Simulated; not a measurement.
## Run report: CHClGaNO, single-point calculation

- system: CHClGaNO
- method: MP2/def2-SVP, RHF

The geometry was optimised with r2SCAN/def2-SVP.

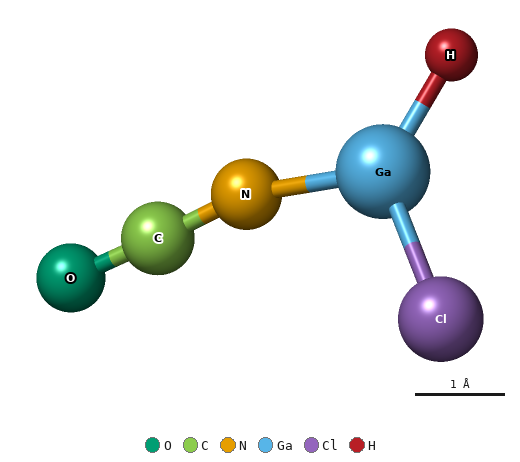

**Figure 1.** The input geometry (ball-and-stick view, seen at a tilt). Sticks mark near contacts. Bond lengths as drawn: Cl–Ga 2.14 Å, C–N 1.21 Å, C–O 1.17 Å, Ga–H 1.54 Å and Ga–N 1.81 Å.

Input file
```yaml
crystal:
  periodic: [false, false, false]
  atoms:
    - {symbol: O, position_ang: [-0.985786, -2.658149, -0.770890]}
    - {symbol: C, position_ang: [-0.732662, -1.548175, -0.489719]}
    - {symbol: "N", position_ang: [-0.517807, -0.394458, -0.208955]}
    - {symbol: Ga, position_ang: [0.313347, 1.134717, 0.293215]}
    - {symbol: Cl, position_ang: [2.393786, 0.926039, 0.746774]}
    - {symbol: H, position_ang: [-0.428678, 2.476127, 0.383576]}
basis:
  gaussian: {orbitals: def2-SVP}
correlation: {method: mp2, frozen_orbitals: {C: 1, Cl: 5, Ga: 9, H: 0, "N": 1, O: 1}}
```

Run as:
```bash
dft run input.yaml --threads 1 --pin off --max-ram 3480MiB --events-out events.jsonl --progress --plain --runs-dir runs
```

The program's output
```
Functional definition: HF
  name "HF"
  exchange = exact_x
  correlation = 0
945 factors; integrals over basis functions are off by at most 1.1e-3 eV
mean field evaluation 1: about -69388.5336 eV, gradient 3.7e1 eV
mean field evaluation 2: about -69388.6021 eV, gradient 3.7e1 eV
mean field evaluation 4: about -69391.5052 eV, gradient 3.1e0 eV
mean field evaluation 8: about -69391.5404 eV, gradient 1.1e-1 eV
mean field -69391.54045186 eV, -2550.0920763304 hartree, gradient 1.9e-6 eV, S^2 0.000000; 0 other end points of the search recorded, 0 dependent functions left out
17 core orbitals not correlated: weight in the atoms' cores, before any rotation towards them, 1.000 or more for the frozen orbitals, at most 0.000 for the correlated occupied ones
reference -69391.54045186 eV, -2550.0920763304 hartree; 18, 18 occupied and 62, 62 virtual orbitals, 945 factors
second order -21.59907542 eV of doubles, -0.00000000 eV of singles
Total energy: -69413.13952728 eV, -2550.8858277118 hartree
```

Results in brief

| quantity | value |
| --- | --- |
| outcome | converged |
| total energy | −2550.885828 hartree |
| SCF energy | −2550.092076 hartree |
| MP2 energy | −2550.885828 hartree |
| correlation energy | −0.793751 hartree |
| basis functions | 97 |
| SCF solution under orbital rotations | stable |
| hardware | 1 thread of Arm Neoverse V2, 24 GiB of memory available, shared host |
| wall time | 1.7 s |
| peak memory | 0.17 GiB |
